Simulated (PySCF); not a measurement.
```tsv
atom	x (Å)	y (Å)	z (Å)
Hf	0.0251	-0.0242	0.0009
O	1.1446	0.9571	1.0426
C	-1.3151	-1.3283	1.3959
H	-0.7218	-2.0714	1.9767
H	-1.8647	-0.7286	2.1559
H	-2.0879	-1.9139	0.8448
C	1.3201	-1.3633	-1.4006
H	1.9234	-0.7543	-2.1117
H	2.0559	-1.9874	-0.8461
H	0.7227	-2.0671	-2.0264
C	-1.2815	1.4380	-1.2594
H	-1.9124	0.9203	-2.0197
H	-1.9834	2.0265	-0.6259
H	-0.6793	2.1905	-1.8153
```

Core potentials replace the inner electrons of Hf.

Method: PySCF 2.14.0, RKS TPSS, Hf def2-SVP with ECP60, O def2-SVP, C def2-SVP, H def2-SVP; non-relativistic Hamiltonian with scalar-relativistic core potentials where named; density fitting.

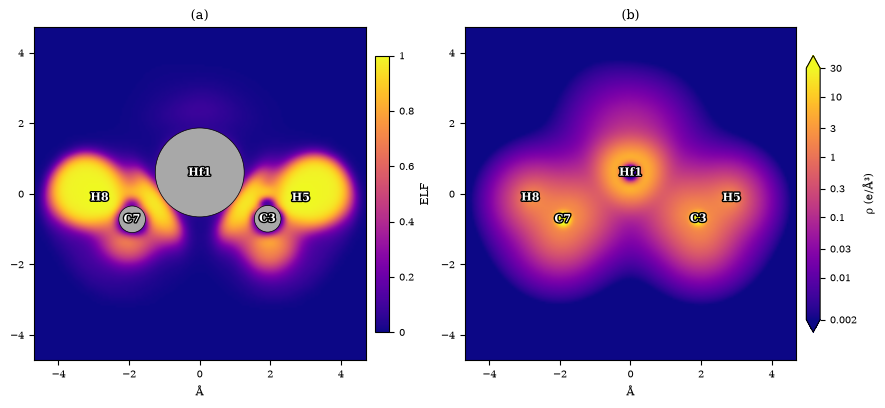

C3H9HfO (charge −1). (a) ELF; (b) electron density on the plane of atoms Hf1, C7 and H8. Grey discs cover the atomic cores in the ELF map.

**What does the map show?**

The section cuts through Hf, C and H sites. C–Hf (2.33 Å): ρ at the midpoint is about 0.52 e/Å³; the ELF peaks at about 0.95 in the valence shell of C, 0.8 Å from its nucleus, and is about 0.40 at the midpoint. C–H (1.11 Å): the density is about 1.7 e/Å³ at the midpoint; the ELF climbs to about 1 towards the hydrogen, as it does in any bond to H (an ordinary covalent bond to hydrogen).

Cost: the PySCF run behind this (14 atoms in its input) took 56 s of wall time on 4 threads of Intel Xeon Platinum 8559C (Emerald Rapids). The host was shared with other jobs, which can slow a run.
